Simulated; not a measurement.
# IrCl₃ monolayer from above and from the side

IrCl₃ monolayer; a = 6.065 Å in the plane. Cell and atoms were relaxed with PBE with D3(BJ) dispersion.

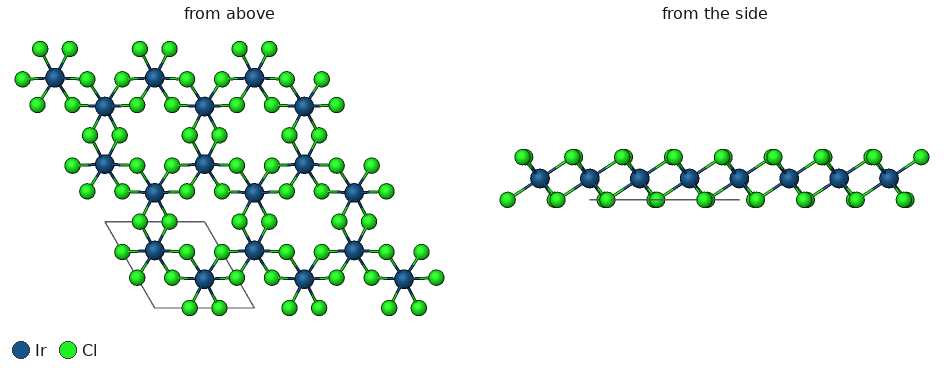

From bottom to top the planes hold Cl, Ir, Cl, and the layer measures 2.60 Å from the lowest to the highest nuclei. Around each Ir lie six Cl, at the corners of an octahedron, 2.36 Å away. Seen from above, the upper and lower neighbours of Ir show at different places, turned by about 60°, which tells the octahedron from a prism.

Measured cost: 91 s on 2 threads of Arm Neoverse V1, shared host (cell relaxation, PBE-D3(BJ), IrCl3, 8 atoms, k-mesh 6×6×1, cutoff 420 eV).
